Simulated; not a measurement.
Geometry relaxation of AlH3OF2

AlH3OF2, computed with RKS PBE0-D4/def2-SVP.

The input holds or restrains some coordinates. It belongs to a series of runs on one base structure; here: pulled along the bonds that form and break, towards end A. Figures and captions count atoms from 1; the log counts them from 0 in places.

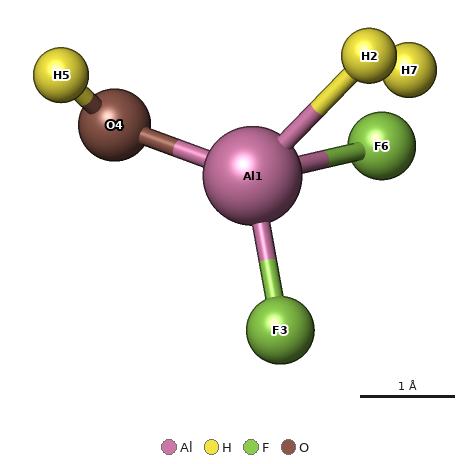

**Figure 1.** The input geometry (ball-and-stick view, seen on its broad side; atoms are numbered from 1 in the order of the input). Sticks mark near contacts. Bond lengths as drawn: Al–F 1.69 to 1.99 Å, Al–H 1.91 Å, Al–O 1.78 Å and H–O 1.01 Å.

**Input file**
```yaml
crystal:
  periodic: [false, false, false]
  atoms:
    - { symbol: Al, position_ang: [0.0, 0.0, 0.0] }
    - { symbol: H, position_ang: [0.0, 0.0, 1.91] }
    - { symbol: F, position_ang: [1.4635, 0.0, -0.845] }
    - { symbol: O, position_ang: [-1.5415, 0.0, -0.89] }
    - { symbol: H, position_ang: [-2.0512, -0.8467, -0.6815] }
    - { symbol: F, position_ang: [0.0892, 1.8864, 0.6275] }
    - { symbol: H, position_ang: [0.0478, 1.0118, 1.7645] }
basis:
  gaussian: { orbitals: def2-SVP }
hamiltonian:
  xc: pbe0
  dispersion: d4
relax:
  f_tol: 0.15
  max_steps: 25
  restrain:
    - { distance: [0, 5], at: 2.89, k: 30.0 }
    - { distance: [6, 1], at: 1.86, k: 30.0 }
    - { distance: [0, 1], at: 1.56, k: 30.0 }
    - { distance: [6, 5], at: 0.92, k: 30.0 }
output:
  orbitals: {}
```

Machine: 1 thread of Arm Neoverse N1, 24 GiB of memory available, shared host.

Launched with:
```bash
dft run input.yaml --threads 1 --pin off --max-ram 2048MiB --backend cpu --events-out ev --progress --plain --runs-dir out
```

**The program's output**
```
The last accepted step is kept in [file] (removed where the run ends without a failure and the disk answers)
Engine: dft, aarch64-unknown-linux-gnu
Functional definition: PBE0
  parameter a = 0.25
  parameter kappa = 0.804
  parameter beta = 0.06672455060314922
  exchange = (1 - a)*pbe_x(kappa = kappa, mu = beta*pi^2/3) + a*exact_x
  correlation = pbe_c(beta = beta)
747 factors; integrals over basis functions are off by at most 4.0e-4 eV
mean field evaluation 1: about -14102.6553 eV, gradient 6.6e1 eV
mean field evaluation 2: about -14074.5542 eV, gradient 1.4e2 eV
mean field evaluation 4: about -14110.2732 eV, gradient 9.3e0 eV
mean field evaluation 8: about -14110.4245 eV, gradient 1.5e-1 eV
mean field -14110.42454795 eV, -518.5485377479 hartree, gradient 1.3e-5 eV, S^2 0.000000; 0 other end points of the search recorded, 0 dependent functions left out
the calculation of the forces begins
reference -14110.42457707 eV, -518.5485388179 hartree; 21, 21 occupied and 54, 54 virtual orbitals, 747 factors
relax step   1: F+E_penalty+E_count = -14110.50627334 eV  Δ(F+E_penalty+E_count) = +0.000e0 eV  max|allowed force component| = 4.504e0 eV/Å  E_restraint = 28.46643383 eV  max|allowed force component, restraints' pulls added| = 3.340e1 eV/Å  Δτ_max = 0.0000 Å  (25 SCF iters, accepted)
  distance Al 0 - F 5 = 1.9900 Å
  distance H 6 - H 1 = 1.0233 Å
  distance Al 0 - H 1 = 1.9100 Å
  distance H 6 - F 5 = 1.4351 Å
these checks for a lower state are left out or cut short: starts, cluster_reference, orbital_swaps, neighbouring_geometries, increment
747 factors; integrals over basis functions are off by at most 4.6e-4 eV
mean field evaluation 16: about -14109.4493 eV, gradient 1.3e1 eV
mean field -14110.26020185 eV, -518.5424981400 hartree, gradient 1.2e-5 eV, S^2 0.000000; 0 other end points of the search recorded, 0 dependent functions left out
[... from here on the field's lines of each further geometry are left out, up to the last ...]
relax step   2: F+E_penalty+E_count = -14110.33451367 eV  Δ(F+E_penalty+E_count) = +1.718e-1 eV  max|allowed force component| = 3.429e0 eV/Å  E_restraint = 13.66558561 eV  max|allowed force component, restraints' pulls added| = 2.319e1 eV/Å  Δτ_max = 0.1949 Å  (33 SCF iters, accepted)
relax step   3: F+E_penalty+E_count = -14110.82894398 eV  Δ(F+E_penalty+E_count) = -4.944e-1 eV  max|allowed force component| = 2.415e0 eV/Å  E_restraint = 4.25960572 eV  max|allowed force component, restraints' pulls added| = 1.111e1 eV/Å  Δτ_max = 0.1949 Å  (33 SCF iters, accepted)
relax step   4: F+E_penalty+E_count = -14110.86650759 eV  Δ(F+E_penalty+E_count) = -3.756e-2 eV  max|allowed force component| = 2.210e0 eV/Å  E_restraint = 0.25849383 eV  max|allowed force component, restraints' pulls added| = 5.589e0 eV/Å  Δτ_max = 0.1946 Å  (27 SCF iters, accepted)
relax step   5: F+E_penalty+E_count = -14111.06656284 eV  Δ(F+E_penalty+E_count) = -2.001e-1 eV  max|allowed force component| = 1.339e0 eV/Å  E_restraint = 0.01961791 eV  max|allowed force component, restraints' pulls added| = 1.416e0 eV/Å  Δτ_max = 0.1945 Å  (27 SCF iters, accepted)
relax step   6: F+E_penalty+E_count = -14111.12547318 eV  Δ(F+E_penalty+E_count) = -5.891e-2 eV  max|allowed force component| = 2.161e0 eV/Å  E_restraint = 0.02319325 eV  max|allowed force component, restraints' pulls added| = 2.161e0 eV/Å  Δτ_max = 0.1949 Å  (28 SCF iters, accepted)
relax step   7: F+E_penalty+E_count = -14111.19738905 eV  Δ(F+E_penalty+E_count) = -7.192e-2 eV  max|allowed force component| = 1.166e0 eV/Å  E_restraint = 0.00626561 eV  max|allowed force component, restraints' pulls added| = 1.166e0 eV/Å  Δτ_max = 0.1999 Å  (33 SCF iters, accepted)
relax step   8: F+E_penalty+E_count = -14111.25581364 eV  Δ(F+E_penalty+E_count) = -5.842e-2 eV  max|allowed force component| = 3.702e-1 eV/Å  E_restraint = 0.00409943 eV  max|allowed force component, restraints' pulls added| = 2.517e-1 eV/Å  Δτ_max = 0.1995 Å  (27 SCF iters, accepted)
relax step   9: F+E_penalty+E_count = -14111.28119089 eV  Δ(F+E_penalty+E_count) = -2.538e-2 eV  max|allowed force component| = 3.263e-1 eV/Å  E_restraint = 0.00372590 eV  max|allowed force component, restraints' pulls added| = 1.389e-1 eV/Å  Δτ_max = 0.1997 Å  (33 SCF iters, accepted)
relax step  10: F+E_penalty+E_count = -14111.24492696 eV  Δ(F+E_penalty+E_count) = +3.626e-2 eV  max|allowed force component| = 6.799e-1 eV/Å  E_restraint = 0.00380684 eV  max|allowed force component, restraints' pulls added| = 6.799e-1 eV/Å  Δτ_max = 0.1988 Å  (34 SCF iters, rejected (line search))
relax step  11: F+E_penalty+E_count = -14111.27576924 eV  Δ(F+E_penalty+E_count) = +5.422e-3 eV  max|allowed force component| = 3.988e-1 eV/Å  E_restraint = 0.00420135 eV  max|allowed force component, restraints' pulls added| = 3.988e-1 eV/Å  Δτ_max = 0.0970 Å  (28 SCF iters, rejected (line search))
relax step  12: F+E_penalty+E_count = -14111.28325439 eV  Δ(F+E_penalty+E_count) = -2.064e-3 eV  max|allowed force component| = 4.035e-1 eV/Å  E_restraint = 0.00504135 eV  max|allowed force component, restraints' pulls added| = 4.025e-1 eV/Å  Δτ_max = 0.0463 Å  (28 SCF iters, accepted)
the calculation of the forces begins
reference -14111.21620210 eV, -518.5776305012 hartree; 21, 21 occupied and 54, 54 virtual orbitals, 747 factors
relax step  13: F+E_penalty+E_count = -14111.28562462 eV  Δ(F+E_penalty+E_count) = -2.370e-3 eV  max|allowed force component| = 3.129e-1 eV/Å  E_restraint = 0.00369651 eV  max|allowed force component, restraints' pulls added| = 3.726e-2 eV/Å  Δτ_max = 0.0315 Å  (29 SCF iters, accepted)
```

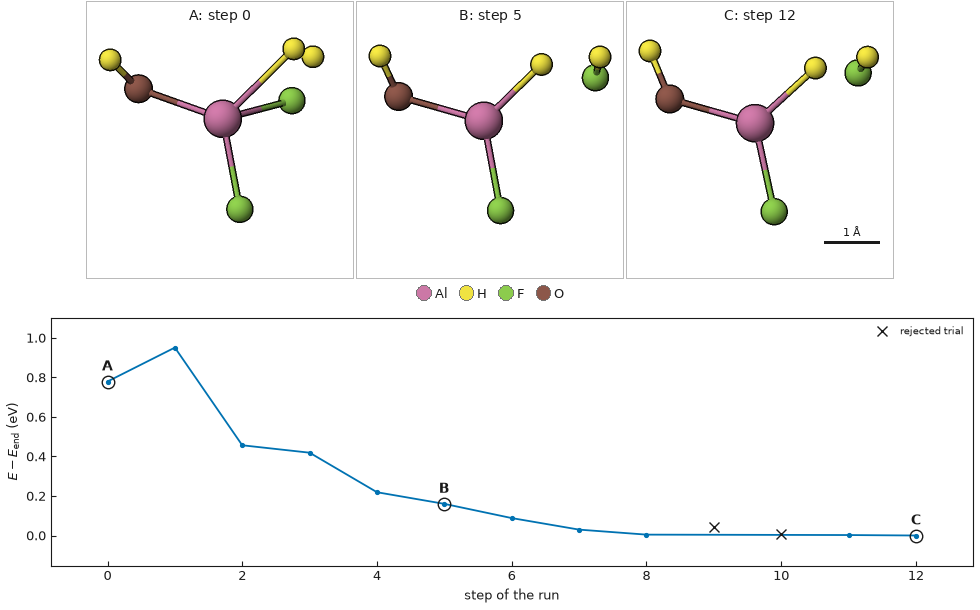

**Figure 2.** Frames of the restrained relaxation (ball-and-stick view, seen at a tilt) above the curves, on which the letters mark them (the first geometry is step 0 here and step 1 in the log).

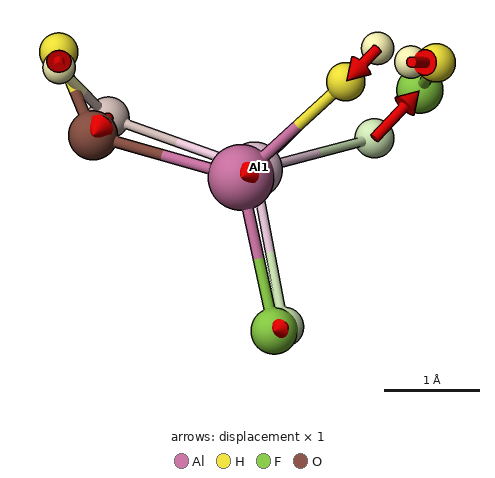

**Figure 3.** Start (faint) and end (solid) with the displacements as red arrows, at true length (ball-and-stick view, seen at a tilt). The two geometries are laid on each other by the best rigid fit. The atom that moves furthest after the best rigid fit is F6 (0.73 Å). By element the largest moves are F 0.73 Å, H 0.56 Å, O 0.54 Å, Al 0.29 Å. Among the contacts that change: Al1–F6 1.990 → 2.878 Å, F6–H7 1.435 → 0.927 Å, Al1–H2 1.910 → 1.568 Å, Al1–O4 1.780 → 1.685 Å. New bonds form: F6–H7 (1.44 → 0.93 Å). Bonds break: Al1–F6 (1.99 → 2.88 Å). Among the angles that change: Al1–O4–H5 109.5° → 128.9°, H2–Al1–O4 120.0° → 124.5°, H2–Al1–F3 120.0° → 117.4°. Over 12 geometry steps the energy falls by 0.779 eV. Largest force component: 4.5 eV/Å at the start, 0.31 eV/Å at the end. The line search rejected the trial steps at points 9, 10 (counted from 0) and went back. (Atoms are counted from 1 in the order of the input.)

```
  distance Al 0 - F 5 = 2.8783 Å
  distance H 6 - H 1 = 1.8621 Å
  distance Al 0 - H 1 = 1.5679 Å
  distance H 6 - F 5 = 0.9265 Å
747 factors; integrals over basis functions are off by at most 7.4e-4 eV
mean field -14111.21617439 eV, -518.5776294831 hartree, gradient 9.2e-6 eV, S^2 0.000000; 1 other end points of the search recorded, 0 dependent functions left out
the calculation of the forces begins
reference -14111.21620210 eV, -518.5776305012 hartree; 21, 21 occupied and 54, 54 virtual orbitals, 747 factors
Total energy: -14111.28565232 eV, -518.5801827498 hartree
Atom 0 at     0.037945    -0.285877    -0.070203 Å, force    -0.020077     0.312930    -0.078002 eV/Å
Atom 1 at     0.106949    -0.252274     1.495857 Å, force     0.019360    -0.065309     0.224203 eV/Å
Atom 2 at     1.472067    -0.231802    -0.898416 Å, force    -0.002869    -0.002606     0.002216 eV/Å
Atom 3 at    -1.375995    -0.518532    -0.957498 Å, force    -0.037260    -0.002328     0.014151 eV/Å
Atom 4 at    -2.281661    -0.548586    -0.648200 Å, force     0.033732     0.001969    -0.018256 eV/Å
Atom 5 at    -0.045245     2.299298     1.192591 Å, force    -0.022833    -0.148236    -0.285200 eV/Å
Atom 6 at     0.093740     1.589273     1.771370 Å, force     0.029947    -0.096420     0.140888 eV/Å
Dipole moment:    -0.420245    -0.222244     0.510661 e Å
```

**Trajectory as extended XYZ (Å, eV, eV/Å), 13 frames, from step=1 to step=13**
```
7
Properties=species:S:1:pos:R:3:forces:R:3 step=1 energy=-14110.50627
Al    0.0000    0.0000    0.0000   -0.4063   4.5035  -0.7455
H     0.0000    0.0000    1.9100    0.0894   0.7489  -0.3895
F     1.4635    0.0000   -0.8450   -0.6951  -0.8860   0.7710
O    -1.5415    0.0000   -0.8900    0.5095  -2.7674   1.8786
H    -2.0512   -0.8467   -0.6815    0.6978   1.7729  -0.7078
F     0.0892    1.8864    0.6275   -0.1658  -2.5324   0.6639
H     0.0478    1.0118    1.7645   -0.0294  -0.8396  -1.4708
7
Properties=species:S:1:pos:R:3:forces:R:3 step=2 energy=-14110.33451
Al   -0.0054   -0.1073    0.0208   -0.2451   3.1103  -0.1522
H    -0.0058   -0.1347    1.8463    0.0958   0.2537  -1.2092
F     1.4547   -0.0101   -0.8357   -0.8401  -0.6644   0.7610
O    -1.5330   -0.0189   -0.8740    0.8527  -1.9052   1.4200
H    -2.0516   -0.8394   -0.6871    0.2459   1.0659  -0.4604
F     0.0928    1.9763    0.7388   -0.1912  -3.4286   2.5439
H     0.0561    1.1855    1.6765    0.0820   1.5682  -2.9030
7
Properties=species:S:1:pos:R:3:forces:R:3 step=3 energy=-14110.82894
Al   -0.0123   -0.2491    0.0329    0.0917   2.4022  -0.2193
H    -0.0094   -0.2408    1.7649    0.0884  -0.3721  -1.3353
F     1.4426   -0.0158   -0.8263   -1.0166  -0.6716   0.7906
O    -1.5207   -0.0359   -0.8607    1.1233  -1.3579   1.0455
H    -2.0536   -0.8314   -0.6916   -0.2538   0.4652  -0.3050
F     0.0968    2.0606    0.8680   -0.1309  -2.4151   1.7684
H     0.0643    1.3639    1.5983    0.0980   1.9493  -1.7450
7
Properties=species:S:1:pos:R:3:forces:R:3 step=4 energy=-14110.86651
Al   -0.0110   -0.3834    0.0214   -0.0500   2.2104  -0.8457
H    -0.0061   -0.3235    1.6082    0.0958  -0.4983  -0.0560
F     1.4185   -0.0573   -0.8052   -0.4875  -0.6168   0.4101
O    -1.4920   -0.0841   -0.8547    0.9248  -1.1362   0.6533
H    -2.0774   -0.8332   -0.6914   -0.4751   0.2253  -0.2250
F     0.1041    2.1978    1.0058    0.0647   1.4515  -1.7358
H     0.0717    1.5351    1.6013   -0.0726  -1.6359   1.7991
7
Properties=species:S:1:pos:R:3:forces:R:3 step=5 energy=-14111.06656
Al   -0.0177   -0.2803   -0.0022   -0.2337   0.9757  -1.3386
H     0.0060   -0.3266    1.5675    0.0237  -0.0767   0.1386
F     1.4320   -0.1801   -0.8402   -0.4574  -0.1727   0.4185
O    -1.4840   -0.1744   -0.9465    0.6469  -0.9784   1.0326
H    -2.1108   -0.8627   -0.6584    0.0246   0.5567  -0.3361
F     0.1049    2.3337    1.1450   -0.0204  -0.1818  -0.4045
H     0.0774    1.5419    1.6202    0.0162  -0.1228   0.4895
7
Properties=species:S:1:pos:R:3:forces:R:3 step=6 energy=-14111.12547
Al   -0.0255   -0.2271   -0.0712   -0.1235   0.3902  -1.2529
H    -0.0072   -0.2469    1.4941   -0.0092  -0.0866   0.2202
F     1.4381   -0.2903   -0.8948   -0.5510   0.0844   0.4174
O    -1.4811   -0.2981   -1.0332    2.1615   0.7598   0.2234
H    -2.1100   -0.8533   -0.6213   -1.4712  -0.8614   0.5304
F     0.0944    2.3449    1.2155   -0.0186  -0.2855  -0.2716
H     0.0991    1.6223    1.7964    0.0120  -0.0008   0.1332
7
Properties=species:S:1:pos:R:3:forces:R:3 step=7 energy=-14111.19739
Al   -0.0513   -0.2109   -0.1305    0.8224   0.4446   0.7188
H    -0.0792   -0.2124    1.4412   -0.0893  -0.0981   0.2070
F     1.4446   -0.1359   -0.8221    0.1215   0.0075  -0.2282
O    -1.4382   -0.4381   -1.0270   -1.1663  -0.5283  -0.0860
H    -2.1954   -0.8615   -0.5871    0.3543   0.3818  -0.4462
F     0.2895    2.3024    1.2249   -0.1348  -0.1467  -0.2404
H     0.0378    1.6080    1.7862    0.0922  -0.0608   0.0750
7
Properties=species:S:1:pos:R:3:forces:R:3 step=8 energy=-14111.25581
Al    0.0121   -0.2509   -0.1033   -0.2390   0.3702  -0.0686
H    -0.0115   -0.2427    1.4643    0.0539  -0.1023   0.2461
F     1.4812   -0.2058   -0.8634    0.0027   0.0038  -0.0629
O    -1.4222   -0.4138   -1.0017    0.0732  -0.1863   0.2058
H    -2.2292   -0.7414   -0.5897    0.1188   0.1626  -0.1627
F     0.0921    2.3154    1.1990   -0.0304  -0.2689  -0.1943
H     0.0852    1.5906    1.7803    0.0207   0.0209   0.0366
7
Properties=species:S:1:pos:R:3:forces:R:3 step=9 energy=-14111.28119
Al    0.0284   -0.2813   -0.0772    0.0818   0.2900  -0.1838
H     0.0739   -0.2629    1.4893    0.0029  -0.0404   0.2397
F     1.4785   -0.1921   -0.8823   -0.1389  -0.0246   0.0459
O    -1.3814   -0.5460   -0.9732   -0.0132   0.0554   0.1071
H    -2.2731   -0.5487   -0.6184    0.0691  -0.0230  -0.0746
F     0.0036    2.3031    1.1875   -0.0495  -0.1177  -0.3263
H     0.0780    1.5794    1.7598    0.0477  -0.1396   0.1920
7
Properties=species:S:1:pos:R:3:forces:R:3 step=10 energy=-14111.24493 accepted=F
Al    0.0134   -0.2593   -0.0954   -0.3130   0.4212  -0.1367
H    -0.0104   -0.2497    1.4720    0.0723  -0.1140   0.2416
F     1.4822   -0.2064   -0.8561    0.0135  -0.0061  -0.0484
O    -1.4198   -0.3945   -1.0055   -0.4463  -0.4628   0.5246
H    -2.2343   -0.7419   -0.5925    0.6799   0.4114  -0.4391
F     0.0518    2.3154    1.1956    0.0007  -0.2411  -0.2247
H     0.1250    1.5879    1.7673   -0.0072  -0.0087   0.0828
7
Properties=species:S:1:pos:R:3:forces:R:3 step=11 energy=-14111.27577 accepted=F
Al    0.0224   -0.2746   -0.0851   -0.1518   0.3720  -0.1626
H     0.0356   -0.2518    1.4820    0.0457  -0.0969   0.2393
F     1.4802   -0.2075   -0.8716   -0.0576  -0.0146  -0.0027
O    -1.3991   -0.4644   -0.9907    0.3988  -0.0184   0.0331
H    -2.2556   -0.6437   -0.6097   -0.2328   0.0022   0.0382
F     0.0075    2.3059    1.1907    0.0031  -0.2719  -0.1874
H     0.1169    1.5877    1.7699   -0.0054   0.0277   0.0420
7
Properties=species:S:1:pos:R:3:forces:R:3 step=12 energy=-14111.28325
Al    0.0308   -0.2818   -0.0778    0.0196   0.2913  -0.1578
H     0.0762   -0.2533    1.4891    0.0322  -0.0592   0.2299
F     1.4784   -0.2183   -0.8882   -0.1006  -0.0041   0.0458
O    -1.3794   -0.5301   -0.9764   -0.0236   0.0249   0.0998
H    -2.2723   -0.5537   -0.6258    0.0714  -0.0049  -0.0683
F    -0.0424    2.3011    1.1928    0.0388  -0.4035  -0.0813
H     0.1164    1.5876    1.7717   -0.0379   0.1555  -0.0681
7
Properties=species:S:1:pos:R:3:forces:R:3 step=13 energy=-14111.28563
Al    0.0379   -0.2859   -0.0702   -0.0201   0.3129  -0.0780
H     0.1069   -0.2523    1.4959    0.0194  -0.0653   0.2242
F     1.4721   -0.2318   -0.8984   -0.0029  -0.0026   0.0022
O    -1.3760   -0.5185   -0.9575   -0.0373  -0.0023   0.0142
H    -2.2817   -0.5486   -0.6482    0.0337   0.0020  -0.0183
F    -0.0452    2.2993    1.1926   -0.0228  -0.1482  -0.2852
H     0.0937    1.5893    1.7714    0.0299  -0.0964   0.1409
```

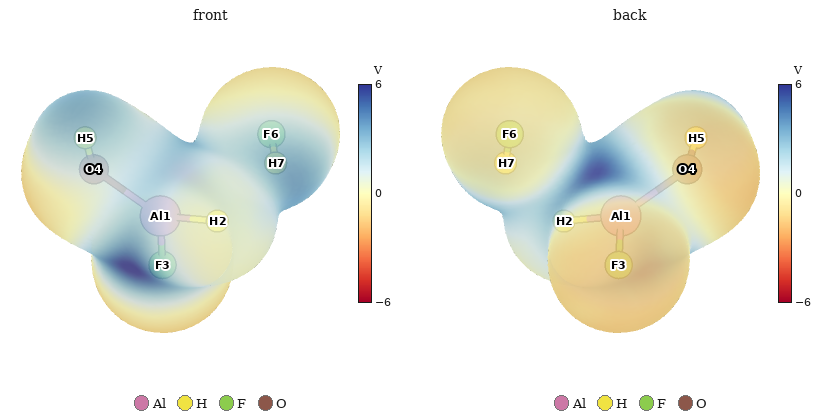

**Figure 4.** The electrostatic potential painted on the density surface at 0.004 e/bohr³, seen at a tilt and from behind; the colour scale runs from red (negative) to blue (positive).

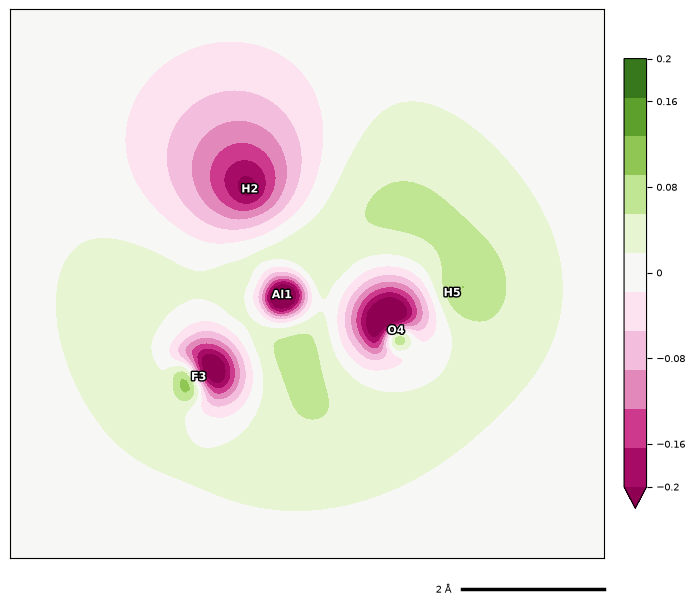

**Figure 5.** One frontier orbital on the plane of atoms F3, Al1 and O4 (values in Å⁻³ᐟ²; the overall sign is arbitrary). The LUMO, at −0.25 eV. By Hirshfeld shares it lies mainly on Al1 (65 %), O4 (10 %) and H2 (10 %).

**Results in brief**

| quantity | value |
| --- | --- |
| outcome | converged under the restraints of the input |
| total energy | −14111.2857 eV |
| mean-field energy | −14111.2162 eV |
| largest force (length of the vector) at the end, held atoms and coordinates included | 0.323 eV/Å |
| wall time | 53 s |
| peak memory | 0.16 GiB |
